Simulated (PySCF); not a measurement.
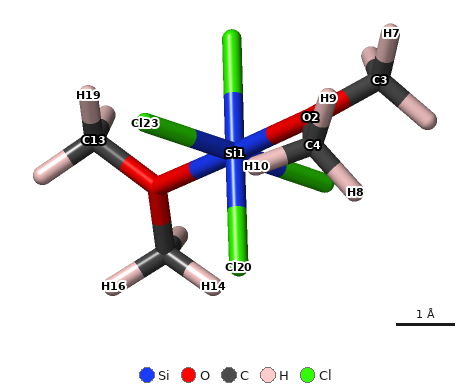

**Figure 1.** The structure as given in the input (stick view, seen at a tilt; atoms are numbered from 1 in the order of the input).

Run report: C4H12Cl4O2Si, excited-state calculation

The run: excited-state calculation of C4H12Cl4O2Si (trans-Si(OMe2)2Cl4). Method and program: TDDFT wB97X-D/def2-SVPD, vertical, gas phase, core orbitals frozen in the response (PySCF 2.14.0).

The geometry comes from this level: PBE0-D3(BJ)/def2-SVP. It belongs to a series of runs on one base structure; here: trans, OMe2.

### The input
```
{"job": {"kind": "uv", "xc": "wB97X-D", "basis": "def2-SVPD", "ip": false, "nstates": 10}, "charge": 0, "multiplicity": 1}
Si    -0.012245    -0.066981     0.002623
O      0.226384    -0.102553     1.961808
C     -0.425027     0.826804     2.828688
C      1.310117    -0.791025     2.586617
H     -1.288462     1.230074     2.292926
H      0.269933     1.636212     3.095931
H     -0.757221     0.284078     3.725489
H      2.127709    -0.086647     2.797707
H      0.935673    -1.246260     3.514786
H      1.648187    -1.569586     1.897268
O     -0.256063    -0.077513    -1.955173
C      0.362452     0.874548    -2.819965
C     -1.266554    -0.851156    -2.601159
H      1.147304     1.379953    -2.251432
H     -0.387653     1.602245    -3.163165
H      0.801086     0.335384    -3.672365
H     -2.109391    -0.200942    -2.877639
H     -0.825555    -1.319252    -3.493250
H     -1.595866    -1.620844    -1.898081
Cl     2.130769     0.017290    -0.285043
Cl    -2.155208    -0.134531     0.289735
Cl    -0.084803     2.098001     0.021333
Cl     0.061713    -2.227667    -0.019368
```

The first line tells a small driver script what to run in PySCF; the rest is the geometry in Å.

Hardware: 2 CPU threads, shared host.

Launched with:
```bash
OMP_NUM_THREADS=2 python <driver script> task.json out
```

### Output
```
coarse grid: 22080 points
cycle   1  E = -2439.1327216609  dE =  1.255e+00  |g| = 7.014e-01  |ddm| = 8.259e+00
cycle   2  E = -2439.1816175152  dE = -4.890e-02  |g| = 6.172e-01  |ddm| = 3.857e+00
cycle   3  E = -2439.2659846543  dE = -8.437e-02  |g| = 6.779e-02  |ddm| = 1.983e+00
cycle   4  E = -2439.2670501005  dE = -1.065e-03  |g| = 2.180e-02  |ddm| = 3.335e-01
cycle   5  E = -2439.2671823714  dE = -1.323e-04  |g| = 3.633e-03  |ddm| = 8.249e-02
cycle   6  E = -2439.2671870605  dE = -4.689e-06  |g| = 1.210e-03  |ddm| = 1.478e-02
final grid: 190624 points
cycle   7  E = -2439.5696393224  dE = -1.839e-04  |g| = 6.726e-03  |ddm| = 3.604e-01
cycle   8  E = -2439.5696464649  dE = -7.142e-06  |g| = 4.184e-03  |ddm| = 6.566e-02
cycle   9  E = -2439.5696503617  dE = -3.897e-06  |g| = 9.306e-04  |ddm| = 1.380e-02
cycle  10  E = -2439.5696505751  dE = -2.134e-07  |g| = 3.509e-04  |ddm| = 4.050e-03
cycle  11  E = -2439.5696506068  dE = -3.173e-08  |g| = 6.552e-05  |ddm| = 1.640e-03
cycle  12  E = -2439.5696506078  dE = -9.618e-10  |g| = 2.881e-05  |ddm| = 2.082e-04
```

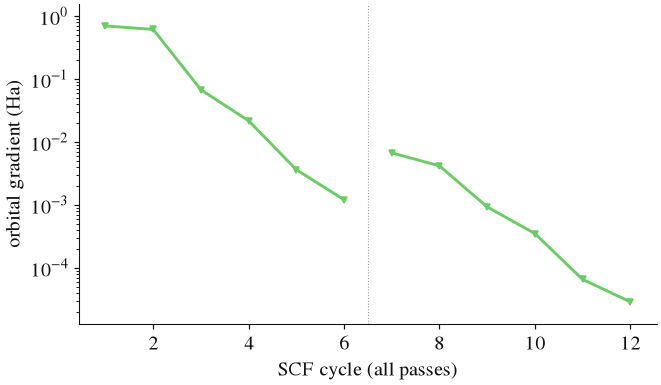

**Figure 2.** Convergence of the self-consistent field: orbital gradient against the SCF cycle. The dotted line marks the change from a coarse to the final integration grid. The first 6 cycles use a coarse grid, the final grid takes over at cycle 7, and the field converges after 12 cycles in all.

```
converged SCF energy = -2439.5696506078

Static polarisability (au): isotropic 137.610, principal 134.096 134.351 144.384

Singlet excitations
state   eV       nm        f      main configurations
  1   5.6730    218.6   0.00000   H->L 0.94
  2   6.5931    188.1   0.04602   H-1->L 0.90
  3   6.5942    188.0   0.04577   H-2->L 0.90
  4   6.6849    185.5   0.00000   H-3->L 0.93
  5   6.8636    180.6   0.00077   H-4->L 0.92
  6   6.8779    180.3   0.00045   H-5->L 0.92
  7   7.2951    170.0   0.03543   H-7->L 0.92
  8   7.6242    162.6   0.00004   H->L+1 0.79
  9   7.6469    162.1   0.00003   H-6->L 0.90
 10   7.7599    159.8   0.00007   H->L+2 0.60, H->L+5 0.24

Triplet excitations (Tamm-Dancoff, eV): 5.3694 6.1734 6.1764 6.3952
```

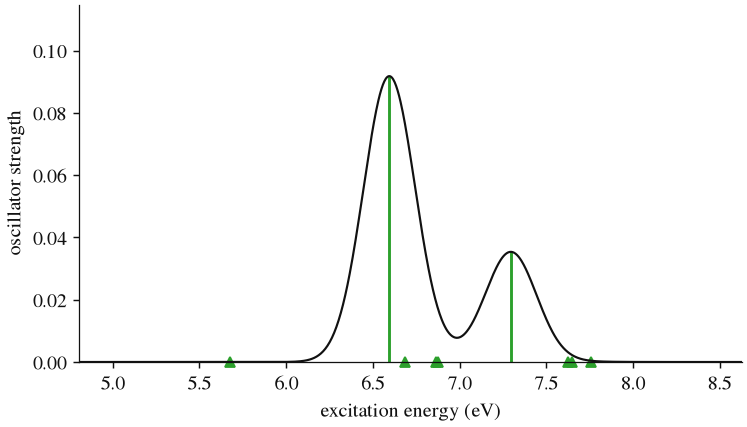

**Figure 3.** Computed excitations as sticks (degenerate states added up, dark ones marked on the axis), with a Gaussian envelope of 0.35 eV full width at half maximum, scaled to the tallest. Of the 10 states the lowest lies at 5.67 eV (f = 0.000); the strongest line is at 6.59 eV, or 188 nm (f = 0.092, summed over 2 states that lie within 0.004 eV).

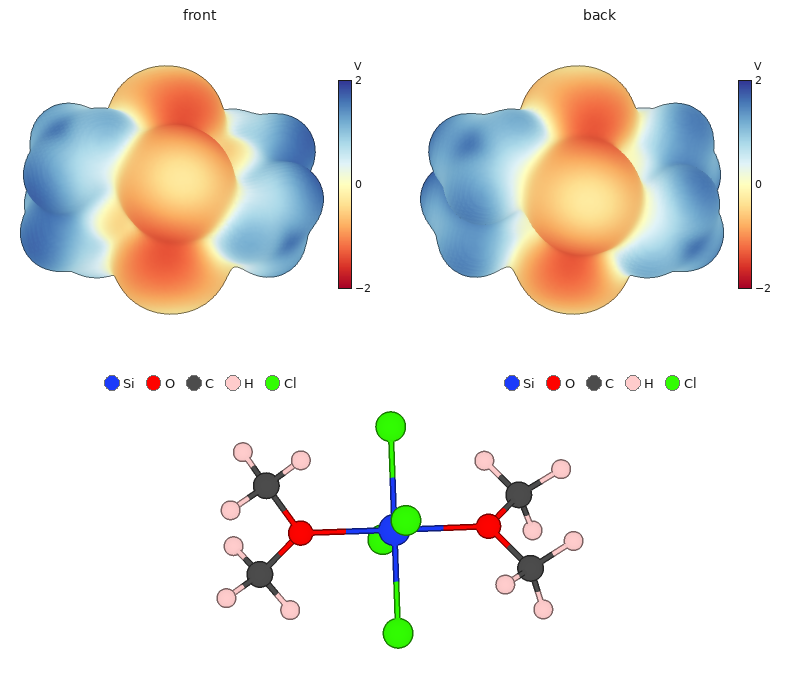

**Figure 4.** The molecular electrostatic potential painted on the density surface at 0.004 e/bohr³, seen face on and from behind; red is negative and blue positive. The bare structure is drawn below in the same view.

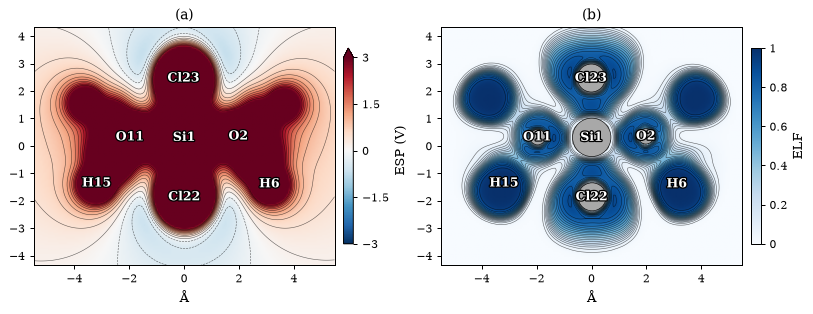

**Figure 5.** (a) electrostatic potential; (b) electron localisation function on the plane of atoms O2, Si1 and Cl23. Grey discs, where drawn, cover atomic cores. Atoms in the plane: Si, O, H and Cl. Si–O (1.97 Å): the ELF peaks at about 0.90 between the atoms (a shared but strongly polarised pair).

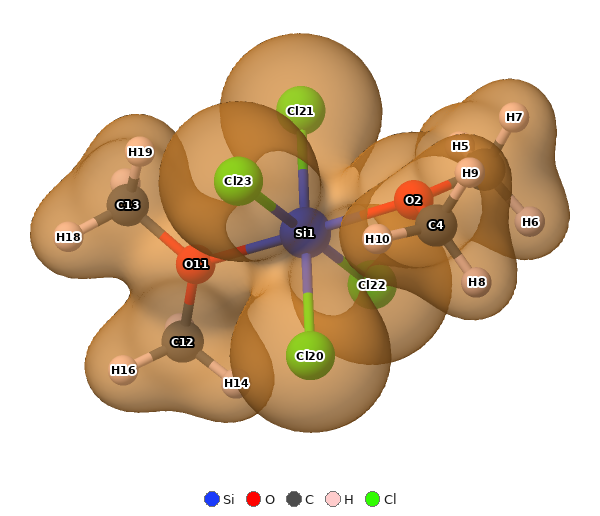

**Figure 6.** Isosurface of the total electron density at 0.2 e/Å³ (orange), seen at a tilt. At this value the surface is in one piece. On the grid the lowest density along these lines, outside the cores, is 1.6 e/Å³ (C–O, 1.43 Å), 0.41 e/Å³ (Si–O, 1.97 Å), 0.56 e/Å³ (Si–Cl, 2.16 Å) and 1.9 e/Å³ (C–H, 1.09 Å).

### Key numbers

| quantity | value |
| --- | --- |
| outcome | converged |
| total energy | −2439.569651 hartree |
| HOMO | −9.15 eV |
| LUMO | 1.06 eV |
| dipole moment | 0.32 D |
| mean polarisability | 137.61 a.u. |
| lowest singlet excitation | 5.67 eV |
| wall time | 2.4 min (CPU time 5.2 min) |
| peak memory | 2.4 GiB |

Hardware: 2 threads of Intel Xeon Platinum 8259CL. The machine was shared with other jobs.
